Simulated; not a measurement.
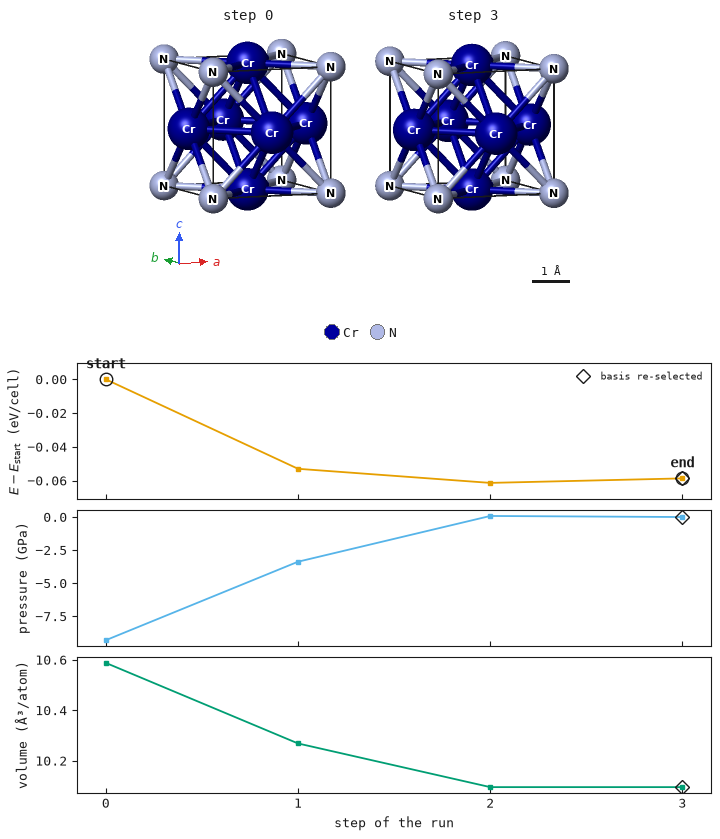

First and last geometry of a relaxation of solid Cr$_{3}$N (a generated structure, set up in Pm-3m) (coarse preliminary run), with the history of the run. Style: ball-and-stick. Shown: the cell of the calculation, slightly off an axis.

All numbers below come from DFT PBE, scalar-relativistic, plane waves, PAW. Settings: plane-wave cutoff 420 eV; k-point mesh 6 × 6 × 6; occupations gaussian; smearing width 0.1 eV; collinear spin; cell and atoms relaxed; force threshold 0.04 eV/Å; at most 70 steps.

### Did the run converge, and what did it change?

It converged. The energy falls by 58.7 meV per cell of the calculation in 2 accepted moves (3 points after the start). All forces vanish by symmetry, so only the cell relaxes. Pressure: −9.30 GPa at the start and 0.00 GPa at the end. The SCF was repeated once at an unchanged geometry on a basis and grid sized afresh for the cell, which shifted the energy by 2.7 meV per cell of the calculation at most. No atom moves by more than 0.005 Å relative to the cell. The drawn cell changes as follows: a = b = c 3.486 → 3.431 Å (−1.6 %); the volume changes by −4.6 %. Among the contacts that change: Cr–N 2.465 → 2.426 Å, Cr–Cr 2.465 → 2.426 Å. The space group stays Pm-3m (No. 221). The program noted that the starting moments weren't kept. Cost: 19 s on 1 thread of Arm Neoverse V1, on a shared host, peak memory 0.33 GiB.
